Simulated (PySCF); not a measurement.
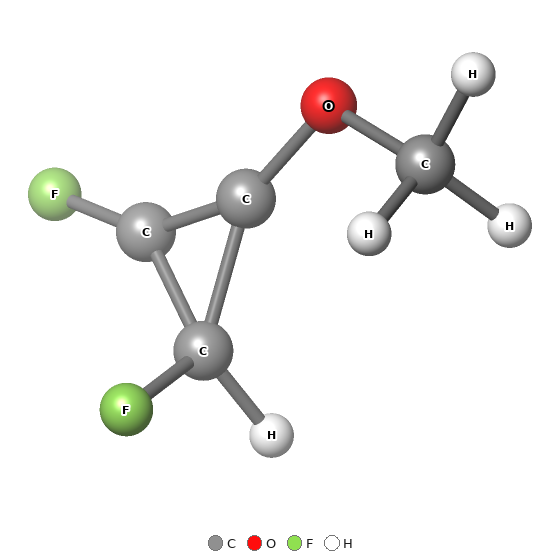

The molecule: C₄H₄F₂O, SMILES COC1=C(F)[C@@H]1F.

Simulated rotational absorption lines between 2 and 8 GHz at 1.5 K: rigid rotor with the equilibrium constants and dipole of one optimised conformer (PBE0-D3(BJ)/def2-SVP, PySCF), commonest isotopes; no centrifugal distortion, hyperfine structure, internal rotation or nuclear-spin weights; lines within 1 MHz of each other are summed.

> What are the rotational constants, and what kind of rotor is it?

Rotational constants A, B, C = 3.814, 1.979, 1.375 GHz; Ray's κ = −0.50, an asymmetric top on the prolate side.

> Assign the strongest lines, as J(Ka,Kc).

```tsv
GHz	upper	lower	type	relative intensity
6.58	2(0,2)	1(0,1)	a	1.00
7.31	2(1,1)	1(1,0)	a	0.86
6.10	2(1,2)	1(1,1)	a	0.62
3.35	1(0,1)	0(0,0)	a	0.15
5.79	1(1,0)	0(0,0)	c	0.12
5.92	4(1,3)	4(1,4)	a	0.08
```

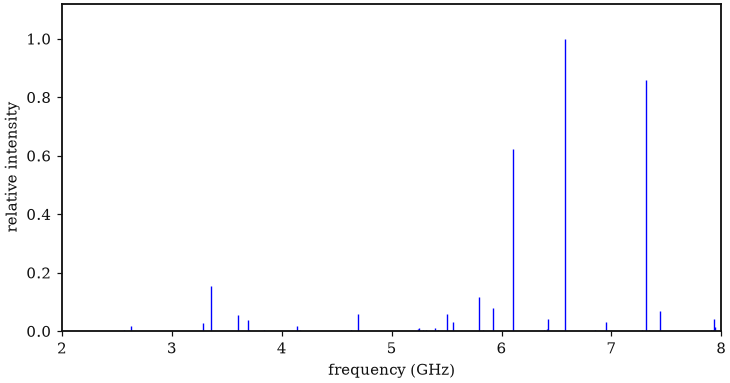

Note: coarse grid, loose stop and no frequency check, small forces are noise and the end may be a saddle.

Time and hardware: the PBE0-D3(BJ)/def2-SVP geometry optimisation behind this (11 atoms in its input) took 71 s on one thread of Arm Neoverse N1, with a peak memory of 0.51 GiB. The host was shared with other jobs, which can slow a run.
